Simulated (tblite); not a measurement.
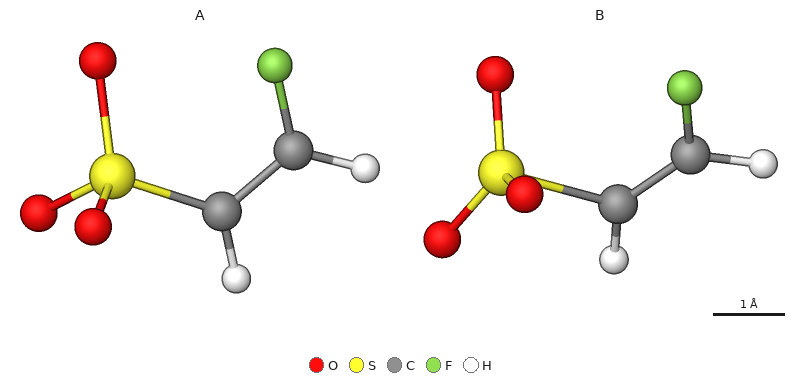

Two geometries of C2H2FO3S (multiplicity 2), drawn at one scale. One is the start of a relaxation, the other its converged end. The picture is a ball-and-stick view, seen at a tilt.

These are results of GFN2-xTB geometry optimisation, gas phase in tblite 0.8.0, not measurements. 

Question: Which geometry has the lower energy?

Answer: Structure B is the relaxed one. The atom that moves furthest after the best rigid fit is an O atom (0.64 Å). By element the largest moves are O 0.64 Å, H 0.59 Å, F 0.59 Å, C 0.21 Å, S 0.16 Å. Among the contacts that change: O–S 1.641 → 1.437 Å, C–S 1.739 → 1.886 Å, O–S 1.520 → 1.437 Å, O–S 1.493 → 1.440 Å. Bond angles that change, for instance: O–S–C 115.0° → 99.2°, C–C–H 117.0° → 130.6°, O–S–O 104.8° → 117.3°. Among other motions, groups turn about C–S by about 40°. Over 72 geometry steps the energy falls by 1.374 eV.

Run time: the GFN2-xTB geometry optimisation behind this (9 atoms in its input) took 0.28 s of wall time on one thread of Arm Neoverse V2, with a peak memory of 0.18 GiB. The host was shared with other jobs.
